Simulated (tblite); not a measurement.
# Geometry relaxation, with input and output: BSi$_{2}$H$_{5}$Cl$_{2}$ (part 2 of 4)

BSi$_{2}$H$_{5}$Cl$_{2}$, SMILES [SiH3][SiH2]B(Cl)Cl; GFN2-xTB geometry optimisation, gas phase (tblite 0.8.0). 

Geometry of the input (Å):
```
Si -1.6298  -0.0854  0.0367
Si 0.3838  0.7867  -0.2717
B  1.7357  -0.5858  0.1636
Cl 1.7447  -2.1392  -0.8152
Cl 2.9269  -0.3050  1.5316
H  -2.6670  0.9406  -0.2799
H  -1.8177  -1.2292  -0.8617
H  -1.7854  -0.5030  1.4441
H  0.5610  1.2035  -1.6463
H  0.5655  1.9262  0.6538
```

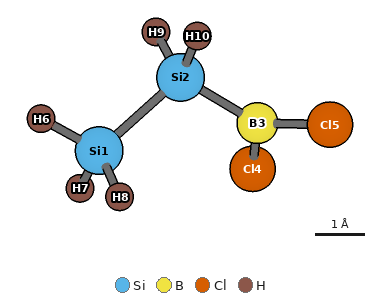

Figure 1. The geometry at step 26 of the log (ball-and-stick view, seen at a tilt; atoms are numbered from 1 in the order of the input).

Trajectory as extended XYZ, continued:
```
10
Properties=species:S:1:pos:R:3:forces:R:3 step=14 energy=-445.60337
Si   -1.6763   -0.0847    0.0376   -0.0330  -0.0150   0.0130
Si    0.4557    0.8009   -0.2629   -0.0300  -0.0130   0.0180
B     1.8144   -0.5776    0.1523   -0.0020   0.0010   0.0110
Cl    1.8348   -2.0788   -0.7083    0.0180   0.0280  -0.0250
Cl    2.9138   -0.4445    1.4736   -0.0110   0.0090   0.0020
H    -2.7307    0.8888   -0.2587    0.0350  -0.0390   0.0100
H    -1.9074   -1.2517   -0.8218   -0.0010   0.0520   0.0320
H    -1.8853   -0.5391    1.4189   -0.0080   0.0190  -0.0490
H     0.5748    1.2929   -1.6449    0.0070  -0.0200   0.0260
H     0.6240    2.0033    0.5692    0.0250  -0.0230  -0.0380
10
Properties=species:S:1:pos:R:3:forces:R:3 step=15 energy=-445.60379
Si   -1.6761   -0.0840    0.0378   -0.0270  -0.0270   0.0140
Si    0.4566    0.8002   -0.2622   -0.0470  -0.0450   0.0120
B     1.8139   -0.5779    0.1535    0.0080  -0.0040   0.0070
Cl    1.8359   -2.0773   -0.7104    0.0200   0.0280  -0.0200
Cl    2.9139   -0.4439    1.4744   -0.0130   0.0040   0.0010
H    -2.7310    0.8872   -0.2583    0.0230  -0.0210   0.0050
H    -1.9088   -1.2509   -0.8208    0.0030   0.0470   0.0270
H    -1.8872   -0.5392    1.4181   -0.0050   0.0190  -0.0400
H     0.5749    1.2929   -1.6424    0.0090  -0.0170  -0.0030
H     0.6257    2.0021    0.5653    0.0290   0.0160  -0.0040
10
Properties=species:S:1:pos:R:3:forces:R:3 step=16 energy=-445.60415
Si   -1.6764   -0.0838    0.0383   -0.0090  -0.0220   0.0110
Si    0.4564    0.7989   -0.2613   -0.0500  -0.0560   0.0070
B     1.8138   -0.5783    0.1548    0.0100  -0.0040   0.0020
Cl    1.8374   -2.0755   -0.7127    0.0230   0.0250  -0.0150
Cl    2.9139   -0.4433    1.4752   -0.0120   0.0000   0.0010
H    -2.7310    0.8853   -0.2578    0.0040   0.0030  -0.0010
H    -1.9102   -1.2493   -0.8195    0.0020   0.0250   0.0100
H    -1.8892   -0.5390    1.4167   -0.0060   0.0110  -0.0120
H     0.5752    1.2927   -1.6403    0.0090  -0.0190  -0.0210
H     0.6278    2.0016    0.5617    0.0280   0.0370   0.0190
10
Properties=species:S:1:pos:R:3:forces:R:3 step=17 energy=-445.60442
Si   -1.6769   -0.0840    0.0388    0.0020  -0.0070   0.0060
Si    0.4554    0.7970   -0.2606   -0.0360  -0.0360   0.0050
B     1.8139   -0.5787    0.1558    0.0060   0.0000  -0.0020
Cl    1.8390   -2.0738   -0.7148    0.0260   0.0190  -0.0140
Cl    2.9137   -0.4429    1.4760   -0.0100  -0.0040   0.0020
H    -2.7309    0.8839   -0.2574   -0.0100   0.0210  -0.0060
H    -1.9112   -1.2476   -0.8184    0.0000  -0.0020  -0.0090
H    -1.8909   -0.5386    1.4154   -0.0080   0.0010   0.0180
H     0.5756    1.2922   -1.6390    0.0070  -0.0250  -0.0230
H     0.6301    2.0018    0.5592    0.0230   0.0320   0.0230
10
Properties=species:S:1:pos:R:3:forces:R:3 step=18 energy=-445.60459
Si   -1.6773   -0.0842    0.0393   -0.0010   0.0050   0.0030
Si    0.4541    0.7953   -0.2599   -0.0160  -0.0020   0.0050
B     1.8140   -0.5790    0.1564    0.0010   0.0040  -0.0050
Cl    1.8405   -2.0723   -0.7166    0.0290   0.0120  -0.0140
Cl    2.9134   -0.4425    1.4765   -0.0070  -0.0060   0.0040
H    -2.7309    0.8834   -0.2573   -0.0150   0.0260  -0.0070
H    -1.9118   -1.2466   -0.8178   -0.0030  -0.0180  -0.0200
H    -1.8921   -0.5384    1.4149   -0.0100  -0.0040   0.0340
H     0.5760    1.2913   -1.6386    0.0040  -0.0310  -0.0150
H     0.6319    2.0024    0.5580    0.0170   0.0130   0.0150
10
Properties=species:S:1:pos:R:3:forces:R:3 step=19 energy=-445.60476
Si   -1.6778   -0.0844    0.0398   -0.0140   0.0110   0.0030
Si    0.4527    0.7937   -0.2593    0.0070   0.0330   0.0050
B     1.8141   -0.5791    0.1569   -0.0040   0.0080  -0.0060
Cl    1.8424   -2.0707   -0.7184    0.0310   0.0060  -0.0150
Cl    2.9129   -0.4423    1.4770   -0.0040  -0.0070   0.0060
H    -2.7311    0.8836   -0.2574   -0.0130   0.0250  -0.0060
H    -1.9123   -1.2460   -0.8178   -0.0040  -0.0250  -0.0230
H    -1.8932   -0.5382    1.4152   -0.0100  -0.0070   0.0390
H     0.5764    1.2897   -1.6385    0.0010  -0.0360  -0.0060
H     0.6338    2.0030    0.5573    0.0090  -0.0090   0.0030
10
Properties=species:S:1:pos:R:3:forces:R:3 step=21 energy=-445.60548
Si   -1.6812   -0.0846    0.0424   -0.0540   0.0050   0.0070
Si    0.4477    0.7898   -0.2560    0.0680   0.0960   0.0020
B     1.8140   -0.5791    0.1585   -0.0150   0.0150  -0.0070
Cl    1.8529   -2.0632   -0.7274    0.0340  -0.0080  -0.0170
Cl    2.9104   -0.4418    1.4797    0.0030  -0.0100   0.0130
H    -2.7330    0.8859   -0.2580    0.0000   0.0110   0.0010
H    -1.9148   -1.2449   -0.8190   -0.0030  -0.0140  -0.0070
H    -1.8989   -0.5377    1.4188   -0.0090  -0.0030   0.0150
H     0.5781    1.2801   -1.6384   -0.0110  -0.0410   0.0140
H     0.6425    2.0048    0.5544   -0.0140  -0.0510  -0.0210
10
Properties=species:S:1:pos:R:3:forces:R:3 step=22 energy=-445.60607
Si   -1.6855   -0.0846    0.0449   -0.0580  -0.0030   0.0080
Si    0.4445    0.7881   -0.2530    0.0850   0.0930  -0.0030
B     1.8138   -0.5787    0.1597   -0.0140   0.0130  -0.0080
Cl    1.8639   -2.0562   -0.7361    0.0320  -0.0100  -0.0150
Cl    2.9082   -0.4419    1.4824    0.0040  -0.0120   0.0150
H    -2.7351    0.8883   -0.2585    0.0070   0.0010   0.0070
H    -1.9175   -1.2443   -0.8202   -0.0010   0.0050   0.0130
H    -1.9048   -0.5374    1.4227   -0.0070   0.0030  -0.0110
H     0.5796    1.2702   -1.6381   -0.0190  -0.0360   0.0150
H     0.6506    2.0057    0.5512   -0.0280  -0.0540  -0.0220
10
Properties=species:S:1:pos:R:3:forces:R:3 step=23 energy=-445.60659
Si   -1.6902   -0.0845    0.0473   -0.0320  -0.0020   0.0050
Si    0.4429    0.7877   -0.2502    0.0670   0.0480  -0.0070
B     1.8136   -0.5780    0.1607   -0.0060   0.0050  -0.0070
Cl    1.8751   -2.0497   -0.7443    0.0270  -0.0060  -0.0120
Cl    2.9062   -0.4427    1.4851    0.0020  -0.0120   0.0160
H    -2.7372    0.8906   -0.2588    0.0080  -0.0030   0.0100
H    -1.9202   -1.2437   -0.8210    0.0010   0.0200   0.0300
H    -1.9108   -0.5372    1.4260   -0.0060   0.0070  -0.0310
H     0.5806    1.2606   -1.6375   -0.0240  -0.0250   0.0030
H     0.6579    2.0061    0.5477   -0.0360  -0.0320  -0.0070
10
Properties=species:S:1:pos:R:3:forces:R:3 step=24 energy=-445.60687
Si   -1.6930   -0.0844    0.0486    0.0040   0.0070   0.0000
Si    0.4433    0.7884   -0.2490    0.0310  -0.0020  -0.0090
B     1.8135   -0.5776    0.1610    0.0060  -0.0030  -0.0040
Cl    1.8813   -2.0466   -0.7483    0.0220  -0.0010  -0.0090
Cl    2.9053   -0.4436    1.4867   -0.0020  -0.0110   0.0150
H    -2.7383    0.8916   -0.2587    0.0040   0.0000   0.0100
H    -1.9218   -1.2431   -0.8208    0.0010   0.0220   0.0320
H    -1.9141   -0.5371    1.4271   -0.0060   0.0080  -0.0310
H     0.5806    1.2557   -1.6372   -0.0250  -0.0150  -0.0120
H     0.6609    2.0060    0.5457   -0.0350  -0.0040   0.0100
10
Properties=species:S:1:pos:R:3:forces:R:3 step=25 energy=-445.60703
Si   -1.6940   -0.0842    0.0491    0.0290   0.0180  -0.0040
Si    0.4444    0.7889   -0.2488    0.0020  -0.0310  -0.0080
B     1.8137   -0.5774    0.1610    0.0160  -0.0090  -0.0020
Cl    1.8844   -2.0455   -0.7500    0.0190   0.0030  -0.0090
Cl    2.9050   -0.4445    1.4877   -0.0060  -0.0100   0.0130
H    -2.7388    0.8920   -0.2584    0.0000   0.0040   0.0080
H    -1.9226   -1.2426   -0.8200    0.0000   0.0160   0.0260
H    -1.9157   -0.5369    1.4269   -0.0060   0.0060  -0.0220
H     0.5801    1.2535   -1.6374   -0.0230  -0.0090  -0.0220
H     0.6613    2.0058    0.5449   -0.0310   0.0120   0.0190
10
Properties=species:S:1:pos:R:3:forces:R:3 step=26 energy=-445.60727
Si   -1.6950   -0.0834    0.0496    0.0550   0.0330  -0.0080
Si    0.4460    0.7891   -0.2487   -0.0290  -0.0540  -0.0060
B     1.8143   -0.5774    0.1609    0.0270  -0.0140   0.0010
Cl    1.8890   -2.0439   -0.7525    0.0160   0.0070  -0.0070
Cl    2.9044   -0.4458    1.4893   -0.0110  -0.0100   0.0100
H    -2.7394    0.8926   -0.2579   -0.0030   0.0100   0.0060
H    -1.9235   -1.2415   -0.8184   -0.0020   0.0050   0.0150
H    -1.9179   -0.5366    1.4261   -0.0070   0.0030  -0.0060
H     0.5789    1.2503   -1.6380   -0.0200  -0.0020  -0.0280
H     0.6611    2.0058    0.5444   -0.0270   0.0230   0.0240
10
Properties=species:S:1:pos:R:3:forces:R:3 step=27 energy=-445.60770
Si   -1.6961   -0.0813    0.0508    0.0780   0.0490  -0.0130
Si    0.4481    0.7885   -0.2482   -0.0640  -0.0680  -0.0030
B     1.8158   -0.5776    0.1609    0.0420  -0.0200   0.0050
Cl    1.8985   -2.0404   -0.7581    0.0120   0.0110  -0.0050
Cl    2.9028   -0.4481    1.4928   -0.0160  -0.0090   0.0080
H    -2.7405    0.8942   -0.2568   -0.0040   0.0160   0.0030
H    -1.9253   -1.2393   -0.8153   -0.0040  -0.0110  -0.0030
H    -1.9224   -0.5358    1.4250   -0.0060   0.0000   0.0180
H     0.5762    1.2433   -1.6398   -0.0150   0.0060  -0.0300
H     0.6606    2.0059    0.5438   -0.0220   0.0270   0.0200
10
Properties=species:S:1:pos:R:3:forces:R:3 step=28 energy=-445.60832
Si   -1.6973   -0.0773    0.0527    0.0810   0.0530  -0.0130
Si    0.4501    0.7861   -0.2472   -0.0860  -0.0630  -0.0010
B     1.8187   -0.5783    0.1611    0.0520  -0.0240   0.0070
Cl    1.9152   -2.0336   -0.7686    0.0080   0.0150  -0.0010
Cl    2.8995   -0.4517    1.4988   -0.0200  -0.0110   0.0060
H    -2.7422    0.8975   -0.2551    0.0000   0.0210   0.0000
H    -1.9282   -1.2356   -0.8106   -0.0060  -0.0250  -0.0220
H    -1.9300   -0.5344    1.4238   -0.0020   0.0000   0.0410
H     0.5717    1.2304   -1.6431   -0.0090   0.0160  -0.0210
H     0.6601    2.0061    0.5430   -0.0190   0.0160   0.0050
10
Properties=species:S:1:pos:R:3:forces:R:3 step=29 energy=-445.60891
Si   -1.6978   -0.0723    0.0549    0.0480   0.0320  -0.0060
Si    0.4505    0.7824   -0.2457   -0.0710  -0.0370  -0.0040
B     1.8222   -0.5792    0.1616    0.0480  -0.0180   0.0040
Cl    1.9339   -2.0253   -0.7806    0.0070   0.0150   0.0020
Cl    2.8953   -0.4553    1.5055   -0.0170  -0.0130   0.0090
H    -2.7438    0.9017   -0.2534    0.0090   0.0220  -0.0020
H    -1.9312   -1.2318   -0.8062   -0.0050  -0.0260  -0.0310
H    -1.9382   -0.5325    1.4236    0.0050   0.0060   0.0480
H     0.5670    1.2156   -1.6466   -0.0050   0.0250  -0.0030
H     0.6599    2.0060    0.5419   -0.0190  -0.0050  -0.0180
10
Properties=species:S:1:pos:R:3:forces:R:3 step=30 energy=-445.60926
Si   -1.6976   -0.0691    0.0563    0.0000  -0.0020   0.0040
Si    0.4492    0.7794   -0.2448   -0.0290  -0.0120  -0.0090
B     1.8248   -0.5799    0.1620    0.0280  -0.0040  -0.0020
Cl    1.9452   -2.0197   -0.7880    0.0090   0.0080   0.0010
Cl    2.8922   -0.4574    1.5095   -0.0090  -0.0140   0.0170
H    -2.7443    0.9046   -0.2526    0.0170   0.0190  -0.0010
H    -1.9329   -1.2298   -0.8043   -0.0030  -0.0130  -0.0250
H    -1.9428   -0.5311    1.4245    0.0110   0.0130   0.0360
H     0.5643    1.2068   -1.6484   -0.0040   0.0270   0.0100
H     0.6598    2.0056    0.5408   -0.0210  -0.0220  -0.0320
10
Properties=species:S:1:pos:R:3:forces:R:3 step=31 energy=-445.60945
Si   -1.6976   -0.0680    0.0570   -0.0320  -0.0260   0.0100
Si    0.4476    0.7776   -0.2444    0.0060  -0.0020  -0.0110
B     1.8263   -0.5803    0.1621    0.0100   0.0080  -0.0060
Cl    1.9499   -2.0169   -0.7912    0.0120   0.0010  -0.0020
Cl    2.8907   -0.4584    1.5114   -0.0030  -0.0150   0.0220
H    -2.7441    0.9062   -0.2524    0.0210   0.0160   0.0000
H    -1.9336   -1.2292   -0.8043   -0.0010  -0.0010  -0.0140
H    -1.9445   -0.5302    1.4258    0.0150   0.0180   0.0220
H     0.5633    1.2035   -1.6487   -0.0050   0.0270   0.0140
H     0.6598    2.0049    0.5396   -0.0230  -0.0250  -0.0340
10
Properties=species:S:1:pos:R:3:forces:R:3 step=32 energy=-445.60970
Si   -1.6981   -0.0673    0.0580   -0.0550  -0.0470   0.0150
Si    0.4459    0.7754   -0.2443    0.0380   0.0010  -0.0140
B     1.8282   -0.5805    0.1623   -0.0100   0.0200  -0.0090
Cl    1.9555   -2.0139   -0.7947    0.0150  -0.0050  -0.0040
Cl    2.8890   -0.4598    1.5140    0.0010  -0.0150   0.0230
H    -2.7435    0.9083   -0.2521    0.0240   0.0110   0.0010
H    -1.9346   -1.2286   -0.8045   -0.0010   0.0110  -0.0020
H    -1.9461   -0.5289    1.4277    0.0170   0.0220   0.0050
H     0.5621    1.2008   -1.6488   -0.0060   0.0250   0.0140
H     0.6593    2.0039    0.5374   -0.0230  -0.0230  -0.0310
10
Properties=species:S:1:pos:R:3:forces:R:3 step=33 energy=-445.61017
Si   -1.6999   -0.0662    0.0602   -0.0750  -0.0690   0.0180
Si    0.4438    0.7710   -0.2445    0.0720  -0.0020  -0.0170
B     1.8325   -0.5807    0.1622   -0.0370   0.0320  -0.0100
Cl    1.9679   -2.0080   -0.8020    0.0200  -0.0110  -0.0060
Cl    2.8856   -0.4637    1.5201    0.0020  -0.0140   0.0210
H    -2.7422    0.9128   -0.2513    0.0270   0.0050   0.0040
H    -1.9369   -1.2273   -0.8045   -0.0030   0.0250   0.0140
H    -1.9495   -0.5259    1.4314    0.0190   0.0250  -0.0150
H     0.5592    1.1956   -1.6492   -0.0050   0.0210   0.0100
H     0.6574    2.0016    0.5324   -0.0210  -0.0130  -0.0190
10
Properties=species:S:1:pos:R:3:forces:R:3 step=34 energy=-445.61086
Si   -1.7037   -0.0648    0.0641   -0.0710  -0.0760   0.0160
Si    0.4423    0.7637   -0.2453    0.0880  -0.0080  -0.0180
B     1.8396   -0.5806    0.1618   -0.0590   0.0350  -0.0070
Cl    1.9903   -1.9981   -0.8143    0.0240  -0.0120  -0.0060
Cl    2.8797   -0.4713    1.5310   -0.0040  -0.0100   0.0110
H    -2.7398    0.9206   -0.2495    0.0290  -0.0040   0.0050
H    -1.9411   -1.2245   -0.8034   -0.0100   0.0300   0.0270
H    -1.9556   -0.5204    1.4368    0.0190   0.0240  -0.0300
H     0.5533    1.1869   -1.6505   -0.0020   0.0160   0.0020
H     0.6527    1.9979    0.5242   -0.0140   0.0050  -0.0010
10
Properties=species:S:1:pos:R:3:forces:R:3 step=35 energy=-445.61149
Si   -1.7082   -0.0637    0.0683   -0.0330  -0.0560   0.0080
Si    0.4427    0.7559   -0.2467    0.0620  -0.0090  -0.0150
B     1.8470   -0.5801    0.1610   -0.0600   0.0190   0.0010
Cl    2.0157   -1.9876   -0.8272    0.0250  -0.0060  -0.0040
Cl    2.8730   -0.4806    1.5428   -0.0150  -0.0040  -0.0030
H    -2.7369    0.9290   -0.2472    0.0280  -0.0100   0.0060
H    -1.9460   -1.2209   -0.8011   -0.0220   0.0180   0.0270
H    -1.9621   -0.5142    1.4417    0.0170   0.0170  -0.0260
H     0.5463    1.1774   -1.6526    0.0040   0.0110  -0.0070
H     0.6464    1.9941    0.5159   -0.0040   0.0200   0.0150
10
Properties=species:S:1:pos:R:3:forces:R:3 step=36 energy=-445.61181
Si   -1.7105   -0.0636    0.0703    0.0090  -0.0240  -0.0020
Si    0.4443    0.7520   -0.2479    0.0170   0.0010  -0.0100
B     1.8500   -0.5795    0.1604   -0.0420  -0.0020   0.0080
Cl    2.0290   -1.9825   -0.8330    0.0210  -0.0030  -0.0060
Cl    2.8691   -0.4860    1.5483   -0.0210   0.0020  -0.0060
H    -2.7349    0.9331   -0.2458    0.0240  -0.0090   0.0040
H    -1.9489   -1.2188   -0.7991   -0.0300  -0.0030   0.0140
H    -1.9651   -0.5109    1.4433    0.0130   0.0080  -0.0080
H     0.5424    1.1729   -1.6541    0.0080   0.0100  -0.0110
H     0.6423    1.9925    0.5125    0.0020   0.0200   0.0170
10
Properties=species:S:1:pos:R:3:forces:R:3 step=37 energy=-445.61196
Si   -1.7111   -0.0640    0.0709    0.0300  -0.0020  -0.0060
Si    0.4455    0.7511   -0.2484   -0.0130   0.0120  -0.0060
B     1.8499   -0.5793    0.1603   -0.0220  -0.0170   0.0090
Cl    2.0337   -1.9809   -0.8349    0.0160   0.0010  -0.0060
Cl    2.8674   -0.4877    1.5498   -0.0240   0.0050  -0.0040
H    -2.7338    0.9341   -0.2452    0.0210  -0.0070   0.0030
H    -1.9504   -1.2181   -0.7979   -0.0330  -0.0170   0.0040
H    -1.9658   -0.5097    1.4434    0.0110   0.0020   0.0060
H     0.5413    1.1714   -1.6549    0.0100   0.0100  -0.0110
H     0.6410    1.9925    0.5120    0.0040   0.0130   0.0120
```

Timing: the GFN2-xTB geometry optimisation behind this (10 atoms in its input) took 0.54 s (wall time) on one thread of Arm Neoverse V1. The host was shared with other jobs.
